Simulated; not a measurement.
# Calculations on Cu5Si3

### Relaxation

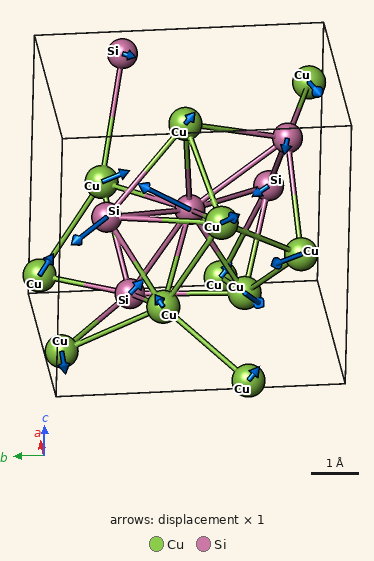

A relaxation of an amorphous cell of composition Cu5Si3 (coarse preliminary run). The starting structure is drawn; blue arrows show the displacements (the part carried along by the change of the cell is left out), at their true length.

The picture is a ball-and-stick view of the cell of the calculation (origin shifted), seen from a free direction.

Case: the quenched liquid.

Computed with DFT PBE, scalar-relativistic, plane waves, PAW.

Input file:
```yaml
crystal:
  lattice:
    - [6.033308, -0.068701, 0.033986]
    - [-0.068701, 6.311354, -0.070802]
    - [0.033986, -0.070802, 5.992716]
  atoms:
    - { symbol: Cu, position: [0.4278796769, 0.3171117738, 0.587669653] }
    - { symbol: Cu, position: [0.783259639, 0.5199373544, 0.4504307461] }
    - { symbol: Cu, position: [0.6417911248, 0.1232026949, 0.9818952713] }
    - { symbol: Cu, position: [0.7202822125, 0.9357343478, 0.6149123362] }
    - { symbol: Cu, position: [0.9782827861, 0.2800365522, 0.7052776376] }
    - { symbol: Cu, position: [0.5874178936, 0.6015354619, 0.8238508554] }
    - { symbol: Cu, position: [0.2580891711, 0.9619537013, 0.695011325] }
    - { symbol: Cu, position: [0.4646465687, 0.4195781227, 0.1893741321] }
    - { symbol: Cu, position: [0.2522989141, 0.7555819886, 0.0491127953] }
    - { symbol: Cu, position: [0.4113682674, 0.029093923, 0.3351557359] }
    - { symbol: Si, position: [0.0336123979, 0.6710233491, 0.6994596402] }
    - { symbol: Si, position: [0.7039776811, 0.7929187807, 0.133800727] }
    - { symbol: Si, position: [0.928882446, 0.4818841042, 0.0579347116] }
    - { symbol: Si, position: [0.2030965649, 0.1822314212, 0.0256561487] }
    - { symbol: Si, position: [0.4076582323, 0.6782857186, 0.4803390372] }
    - { symbol: Si, position: [0.9202212664, 0.1508735039, 0.3222331144] }
  symmetry: { detect: false }
basis:
  ecutwfc: 420
kpoints:
  mp_grid: { grid: [2, 2, 2], shift: [0.5, 0.5, 0.5] }
hamiltonian:
  xc: pbe
scf:
  occupations: { method: gaussian, width: 0.1 }
  lower_state_search: "off"
output:
  forces: true
  stress: true
  eigenvalues: true
relax:
  adjacent_minimum: "off"
  f_tol: 0.04
  max_steps: 70
  cell: { stress_tol: 0.3 }
```

Launched with:
```bash
dft run input.yaml --threads 2 --pin off --max-ram 5120MiB --backend cpu --events-out ev --progress --plain --runs-dir out
```

> What happened in the run?

The atom that moves furthest relative to the cell is Si13 (1.45 Å along [−1 3 2]). By element the largest moves are Si 1.45 Å, Cu 1.12 Å. The volume changes by −5.7 %, with a 6.034 → 6.032 Å (0.0 %), b 6.312 → 5.895 Å (−6.6 %), c 5.993 → 6.049 Å (+0.9 %), α 91.3° → 90.3°, β 89.3° → 90.8°, γ 91.3° → 90.2°. Among the contacts that change: Cu5–Si13 2.461 → 4.606 Å, Cu4–Si13 4.534 → 2.705 Å, Cu8–Si12 4.246 → 2.470 Å, Cu3–Cu10 2.593 → 4.258 Å. New near contacts form: Cu1–Cu3 (3.00 → 2.47 Å), Cu3–Cu6 (3.21 → 2.56 Å), Cu5–Cu10 (3.76 → 2.47 Å), Cu6–Cu7 (3.17 → 2.56 Å). Near contacts open: Cu3–Cu10 (2.59 → 4.26 Å). Bond angles that change, for instance: Cu3–Si12–Cu9 79.6° → 149.9°, Cu3–Si12–Cu10 63.1° → 128.3°, Cu8–Cu3–Si12 123.8° → 60.3°. Over 18 accepted moves (21 points after the start) the energy falls by 1.678 eV per cell of the calculation. Largest force component left free by the constraints: 1.2 eV/Å at the start, 0.035 eV/Å at the end. Pressure: −2.96 GPa at the start and −0.10 GPa at the end. The line search rejected the trial steps at points 6, 17 of the run, counted from 0. The SCF was repeated once at an unchanged geometry on a basis and grid sized afresh for the cell, which shifted the energy by 6.6 meV per cell of the calculation at most.

Limits of the set-up: the periodic images lie only 6.0 Å apart, so the values are limited by the cell's size.

### Dynamics

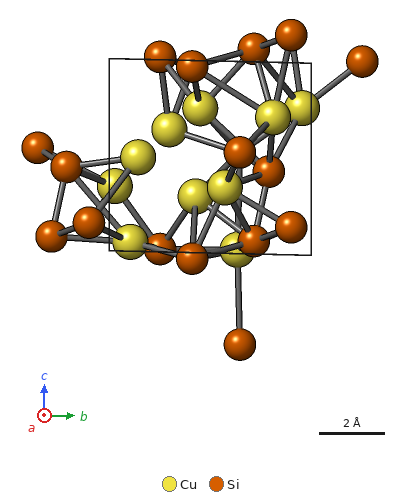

Starting frame of a dynamics run of an amorphous cell of composition Cu$_{5}$Si$_{3}$ (16 atoms in the cell). Style: ball-and-stick. Shown: the simulation cell, along the a axis. Bonds to atoms that aren't drawn are left out.

Computed with DFT PBE, scalar-relativistic, plane waves, PAW.

Input
```yaml
crystal:
  lattice:
    - [6.033308, -0.068701, 0.033986]
    - [-0.068701, 6.311354, -0.070802]
    - [0.033986, -0.070802, 5.992716]
  atoms:
    - { symbol: Cu, position: [0.6461373764, 0.1435606568, 0.4898768204] }
    - { symbol: Cu, position: [0.8089204216, 0.5721023049, 0.3429956094] }
    - { symbol: Cu, position: [0.5439461591, 0.1055064625, 0.0483881955] }
    - { symbol: Cu, position: [0.7759229939, 0.8107245312, 0.7136385145] }
    - { symbol: Cu, position: [0.0281849329, 0.2979405431, 0.6390627801] }
    - { symbol: Cu, position: [0.4421589133, 0.4505643066, 0.7523250014] }
    - { symbol: Cu, position: [0.245139342, 0.9540258031, 0.7649205524] }
    - { symbol: Cu, position: [0.3980803605, 0.4277907256, 0.2926587647] }
    - { symbol: Cu, position: [0.126461325, 0.6345834071, 0.0200566319] }
    - { symbol: Cu, position: [0.19435703, 0.0282378598, 0.3370398408] }
    - { symbol: Si, position: [0.1597383046, 0.6467076868, 0.5270919873] }
    - { symbol: Si, position: [0.5472744447, 0.7155798079, 0.067490069] }
    - { symbol: Si, position: [0.7929702224, 0.4107019635, 0.9686349343] }
    - { symbol: Si, position: [0.1635411665, 0.2519556701, 0.0147883109] }
    - { symbol: Si, position: [0.4880590599, 0.7895695292, 0.4305197108] }
    - { symbol: Si, position: [0.8640377665, 0.9003468552, 0.1436826286] }
  symmetry: { detect: false }
basis:
  ecutwfc: 320
  xc_grid: 1
kpoints:
  mp_grid: { grid: [1, 1, 1], shift: [0.25, 0.25, 0.25] }
hamiltonian:
  xc: pbe
scf:
  occupations: { method: fermi_dirac, width: 0.1853 }
  lower_state_search: "off"
  convergence: { dr2_threshold: 1.0e-05 }
output:
  forces: true
  stress: true
md:
  timestep: 3.0
  n_steps: 24
  ensemble: nvt_langevin
  friction: 0.03
  temperature: 2150.0
  initial_velocities: maxwell_boltzmann
  seed: 56419
```

Command:
```bash
dft run input.yaml --threads 2 --pin off --max-ram 5120MiB --backend cpu --events-out ev --progress --plain --runs-dir out
```

Question: Predict how the run goes.

Answer: The mean temperature in the second half is 1864 K (standard deviation 210 K). The potential energy still changes at the end, so equilibrium isn't shown. The potential energy in the second half lies on average 47.4 meV per atom above the first frame. The mean pressure there is 5.4 GPa. Root-mean-square distances from the starting positions over the second half, with the common drift of all atoms taken out: Si 0.44 Å, Cu 0.35 Å. The run lasts only 72 fs, too short to tell vibration from diffusion. Bond changes: one Si–Si bond breaks at about 42 fs.

Along the run (each row but the first and the last is the mean over the interval that it begins):

```csv
time (fs),potential energy (meV/atom),T (K),p (GPa)
0.0,0.0,2016,0.9
12.0,-31.4,2197,1.4
24.0,10.9,2164,3.7
36.0,58.9,1735,5.3
48.0,58.6,1856,5.8
60.0,31.4,2034,5.3
72.0,20.9,1727,4.4
```

The paths of the atoms:

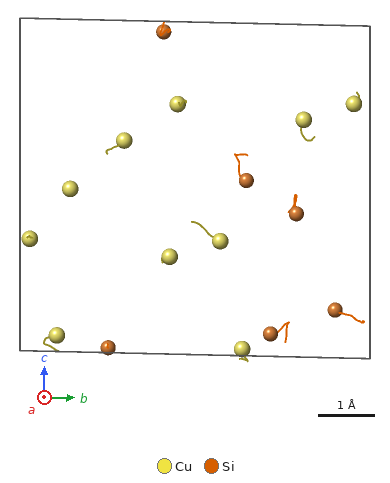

Limits of the set-up: the cutoff lies below the recommended one; the periodic images lie only 6.0 Å apart, so the values are limited by the cell's size.

Cost: 33 s on 2 threads of Arm Neoverse V2 (shared host), peak memory 0.39 GiB.

### Dynamics

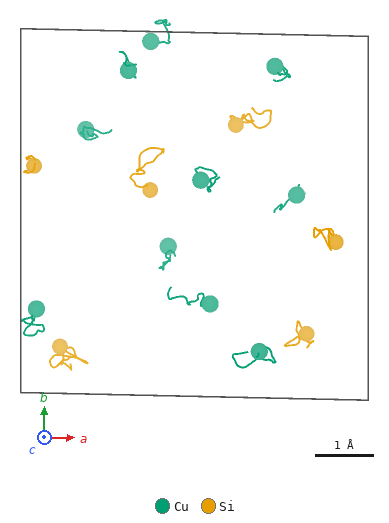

First-principles dynamics of an amorphous cell of composition Cu$_{5}$Si$_{3}$ (16 atoms in the cell), 378 fs long. It starts from the last geometry of an earlier run, with fresh velocities. Lines trace each atom's path, in the colour of its element; spheres stand at the starting positions. Seen along the c axis in the simulation cell.

The calculation used an electronic-structure code, DFT PBE, scalar-relativistic, plane waves, PAW. Settings: plane-wave cutoff 420 eV; k-point mesh 1 × 1 × 1; Fermi-Dirac smearing 0.0741 eV; volume 1.05 times that of the reference cell; set temperature 860 K; time step 3 fs.

How do the atoms move?

Answer. In the second half of the run the atoms are, in the root-mean-square, this far from where they began (common drift taken out): Si 0.37 Å, Cu 0.36 Å. That is small against the typical shortest distance between atoms in the first frame, about 2.3 Å: the atoms vibrate about their sites and the arrangement holds. Over the second half the temperature averages 821 K (spread ±140 K). The potential energy in the second half lies on average 81.7 meV per atom below the first frame. The first frame is far from relaxed (forces up to 4.2 eV/Å), so much of the motion is the structure settling. The mean pressure there is −0.4 GPa.

Limits of the set-up: the periodic images lie only 6.0 Å apart, so the values are limited by the cell's size.

Cost: 3.4 min on 2 threads of Arm Neoverse V2 (shared host), peak memory 0.46 GiB.
